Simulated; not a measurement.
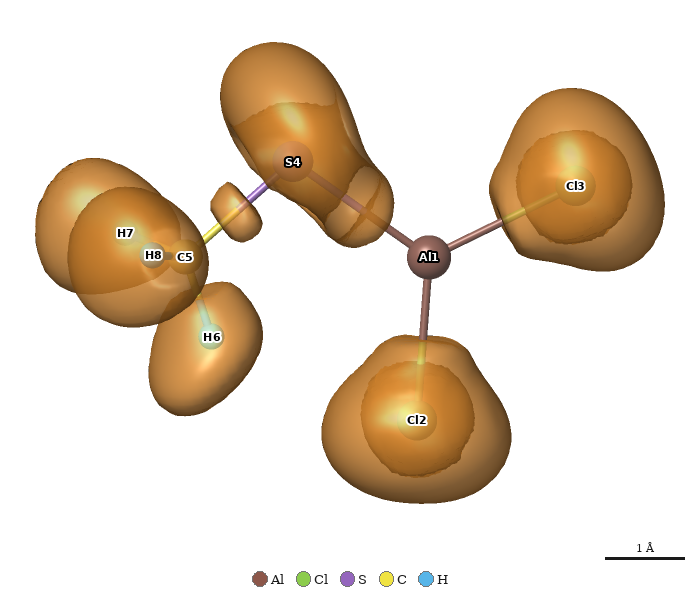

Figure. CH3AlCl2S (AlCl2(SMe)). Isosurface of the ELF at 0.8 (orange), seen across its widest extent. Only the valence region is drawn (cores and ρ < 0.01 e/Å³ removed).

Geometry: r2SCAN-D4/def2-SVP.

All numbers below come from RKS PBE0-D4/def2-TZVP.

```csv
atom,x (Å),y (Å),z (Å)
Al,0.2857,1.4917,-0.7291
Cl,2.2664,1.1600,-0.1172
Cl,-0.2009,3.2510,-1.7477
S,-1.2645,0.0453,-0.3371
C,-0.3909,-1.2818,0.5934
H,0.6927,-1.1114,0.6399
H,-0.5888,-2.2353,0.0856
H,-0.7997,-1.3194,1.6121
```

> Where are the electrons localised?

At this value the surface marks out one region between bonded C–S atoms (shared pairs), three regions around hydrogen nuclei, two regions on Cl in which the atom's valence shell and bonds are merged and one region on S in which the atom's valence shell and bonds are merged. Profiles from the grid: C–S (1.84 Å): the ELF peaks at about 0.90 between the atoms: a covalent bond. Al–Cl (2.09 Å): the ELF peaks at about 0.85 in the valence shell of Cl, 0.9 Å from its nucleus, and is about 0.80 at the midpoint.

A run of the PBE0-D4/def2-TZVP single point behind this (8 atoms in its input) took 2.7 s (wall time) on 4 threads of Arm Neoverse V2. The command was `dft run in.yaml --threads 4 --pin off --events-out ev --progress --plain --max-ram 3916MiB`. The host was shared, and the program was a development build.
